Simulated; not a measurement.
C₃InN₃ (SMILES N#[C][In]([C]#N)[C]#N)

Input file:

```
crystal:
  periodic: [false, false, false]
  atoms:
    - {symbol: N, position_ang: [0.147857, -2.742354, 1.708659]}
    - {symbol: C, position_ang: [0.094262, -1.765364, 1.099776]}
    - {symbol: In, position_ang: [-0.000399, 0.000373, -0.000370]}
    - {symbol: C, position_ang: [-1.396355, 0.198882, -1.532998]}
    - {symbol: N, position_ang: [-2.168614, 0.307545, -2.381486]}
    - {symbol: C, position_ang: [1.301330, 1.567280, 0.432524]}
    - {symbol: N, position_ang: [2.021930, 2.433648, 0.673906]}
basis:
  gaussian: {orbitals: def2-TZVPP}
hamiltonian: {xc: pbe0, dispersion: d4}
output: {orbitals: {seedname: orbitals}}
```

Run with:

```sh
dft run in.yaml --threads 2 --pin off --events-out ev --progress --plain --max-ram 22528MiB --backend cpu
```

Geometry: PBE0-D4/def2-TZVP; core potentials replace the inner electrons of In.

Level of theory: RKS PBE0-D4/def2-TZVPP.

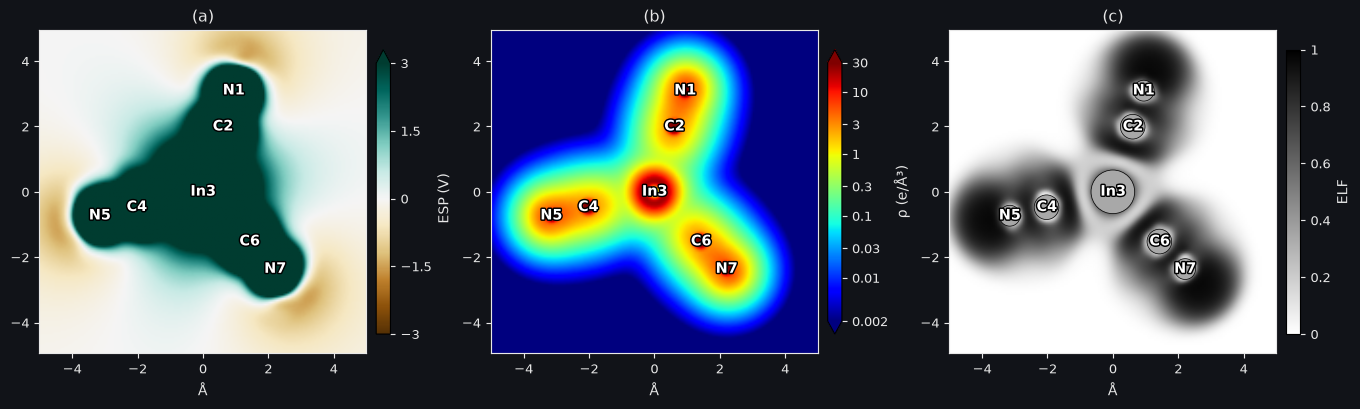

Figure 1. (a) molecular electrostatic potential; (b) electron density; (c) electron localisation function on the molecular plane. Grey discs cover the atomic cores in the ELF map.

Describe what can be read from this map.

Answer.
- Atoms in the plane: N, C and In.
- C–N (1.15 Å): ρ at the midpoint is about 3.8 e/Å³; the ELF peaks at about 0.85 between the atoms; a short, multiple covalent bond.
- C–In (2.08 Å): the density is about 0.74 e/Å³ at the midpoint; the ELF peaks at about 0.90 in the valence shell of C, 0.7 Å from its nucleus, and drops to about 0.20 between the two atoms.
- The ELF also peaks beside N7, N5 and N1, away from the bonds: lone-pair regions.
- In this plane, outside the dense part of the molecule, the potential is most negative (−1.5 V) near N1, N5 and N7.

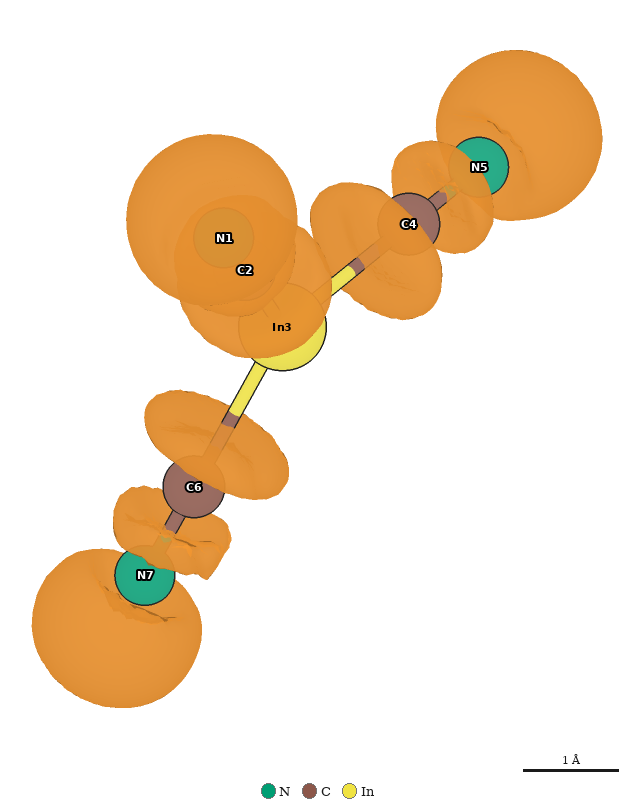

Figure 2. Isosurface of the electron localisation function at 0.8 (orange), seen at an oblique angle. Only the valence region is drawn (cores and ρ < 0.01 e/Å³ removed).

Describe the localisation domains.

Answer. The ELF exceeds this value in three regions between bonded C–N atoms (shared pairs), three lobes of the valence shell of C pointing towards In (polar bonds) and three lobes on N, pointing away from the bonds (lone pairs).

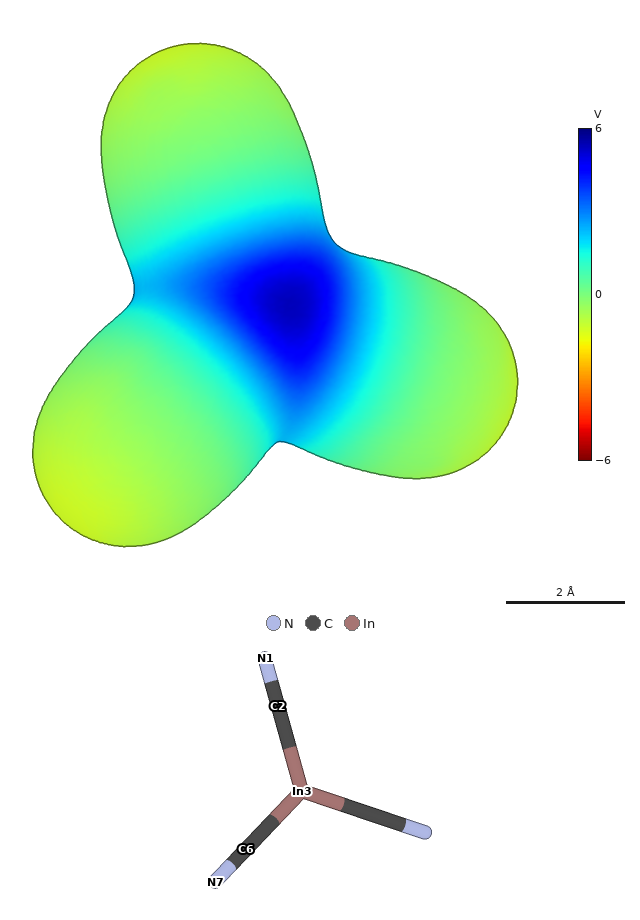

Figure 3. The molecular electrostatic potential painted on the density surface at 0.002 e/bohr³, seen at a tilt; red is negative and blue positive. The bare structure is drawn below in the same view.

Describe the electrostatic potential map.

Answer. The most negative region (about −1.3 V, or −30 kcal/mol for a unit charge) lies over N1, N5 and N7, the most positive (about +5.3 V, or +122 kcal/mol for a unit charge) over In3.

Cost: a run of the PBE0-D4/def2-TZVPP single point behind this (7 atoms in its input) took 3.8 s (wall time) on 2 threads of AMD EPYC 7R13. The host was shared, and the program was a development build.
